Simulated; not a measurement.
# Run report: CClFGeN (charge +1), single-point calculation

The run: single-point calculation of CClFGeN, charge +1. Method and program: MP2/cc-pVDZ, RHF.

The geometry is that of the parent species in another charge or spin state. The geometry comes from this level: PBE0-D4/def2-TZVP.

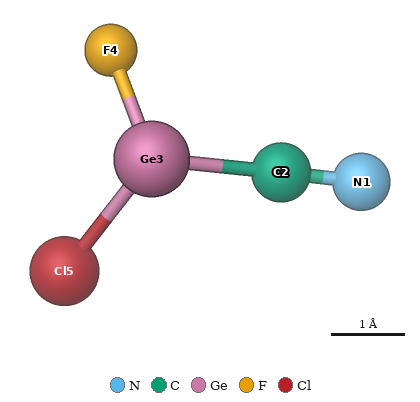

*The input geometry (ball-and-stick view, seen on its broad side; atoms are numbered from 1 in the order of the input). Sticks mark near contacts.*

Bond lengths as drawn: Cl–Ge 2.13 Å, C–Ge 1.93 Å, C–N 1.15 Å and F–Ge 1.73 Å.

### The input
```yaml
crystal:
  periodic: [false, false, false]
  atoms:
    - {symbol: N, position_ang: [1.169800, -1.332900, 1.557000]}
    - {symbol: C, position_ang: [0.647700, -0.755000, 0.707300]}
    - {symbol: Ge, position_ang: [-0.063200, 0.127200, -0.853400]}
    - {symbol: F, position_ang: [-1.722100, -0.343000, -0.913400]}
    - {symbol: Cl, position_ang: [0.017500, 2.230100, -0.539000]}
basis:
  gaussian: {orbitals: cc-pVDZ}
total_charge: 1
correlation: {method: mp2, frozen_orbitals: {C: 1, Cl: 5, F: 1, Ge: 9, "N": 1}}
accuracy: high
```

Run on 1 thread of Intel Xeon (Granite Rapids), 32 GiB of memory available, shared host.

Launched with:
```bash
dft run in.yaml --threads 1 --pin off --max-ram 3480MiB --events-out events.jsonl --progress --plain --runs-dir runs
```

### The program's output
```
Functional definition: HF
  name "HF"
  exchange = exact_x
  correlation = 0
1862 factors; integrals over basis functions are off by at most 4.4e-9 eV
mean field evaluation 1: about -74177.6529 eV, gradient 5.5e1 eV
mean field evaluation 2: about -74178.2254 eV, gradient 5.5e1 eV
mean field evaluation 4: about -74185.0933 eV, gradient 5.0e0 eV
mean field evaluation 8: about -74185.2568 eV, gradient 8.1e-1 eV
mean field evaluation 16: about -74185.2623 eV, gradient 2.9e-8 eV
mean field -74185.26233627 eV, -2726.2581062809 hartree, gradient 2.0e-8 eV, S^2 0.000000; 0 other end points of the search recorded, 0 dependent functions left out; unrestricted orbitals would lower it
17 core orbitals not correlated: weight in the atoms' cores, before any rotation towards them, 1.000 or more for the frozen orbitals, at most 0.000 for the correlated occupied ones
reference -74185.26233627 eV, -2726.2581062809 hartree; 18, 18 occupied and 52, 52 virtual orbitals, 1862 factors
second order -19.06630818 eV of doubles, -0.00000000 eV of singles
Total energy: -74204.32864445 eV, -2726.9587801830 hartree
```

### Key numbers

- outcome: converged
- total energy: −2726.958780 hartree
- SCF energy: −2726.258106 hartree
- MP2 energy: −2726.958780 hartree
- correlation energy: −0.700674 hartree
- basis functions: 87
- SCF solution under orbital rotations: stable within restricted orbitals
- wall time: 3.3 s
- peak memory: 0.3 GiB
